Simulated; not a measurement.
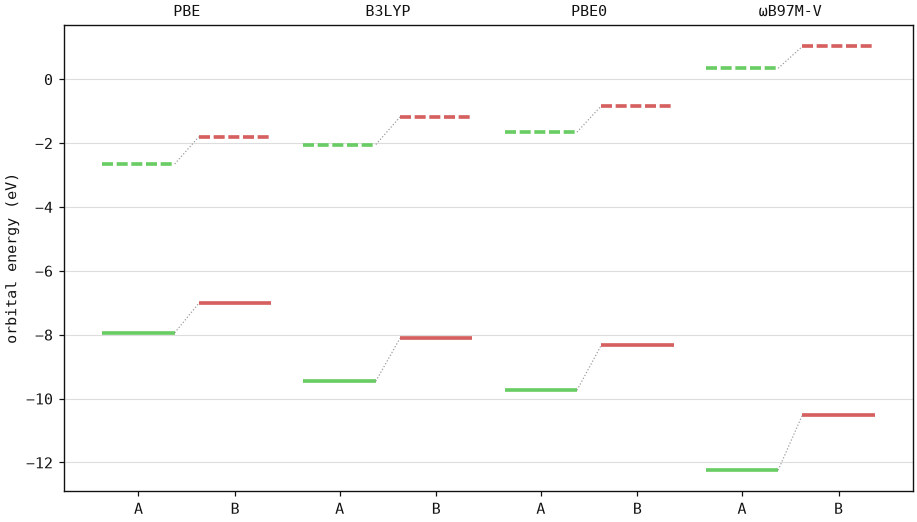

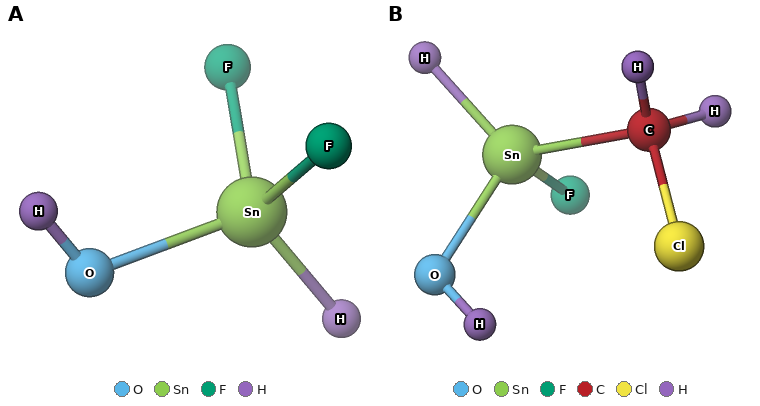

One change: A, SnH₂OF₂ (SMILES [OH][SnH]([F])[F]), becomes B, CH₄ClFOSn (SMILES [OH][Sn@H]([F])[CH2]Cl). F on Sn is replaced by CH₂Cl (bound through C). HOMO (solid) and LUMO (dashed) computed in def2-TZVPP at PBE0-D4/def2-TZVP geometries, both minima by their frequencies, gas phase. Empty levels above zero depend strongly on the basis.

What does the change do to HOMO and LUMO?

PBE: the HOMO rises by 0.93 eV, the LUMO rises by 0.85 eV, and the separation goes from 5.29 to 5.21 eV. B3LYP: the HOMO rises by 1.35 eV, the LUMO rises by 0.86 eV, and the separation goes from 7.41 to 6.93 eV. PBE0: the HOMO rises by 1.40 eV, the LUMO rises by 0.82 eV, and the separation goes from 8.08 to 7.50 eV. ωB97M-V: the HOMO rises by 1.73 eV, the LUMO rises by 0.68 eV, and the separation goes from 12.59 to 11.54 eV.

Do the functionals agree on the effect?

They agree on the direction for both levels; the HOMO shift lies between 0.93 and 1.73 eV and the LUMO shift between 0.68 and 0.86 eV, while the separations themselves differ by up to 7.3 eV between functionals.

Known limits of this run: core potentials past krypton; spin-orbit coupling is left out, and with Sn it can shift these values; one conformer of each flexible molecule.
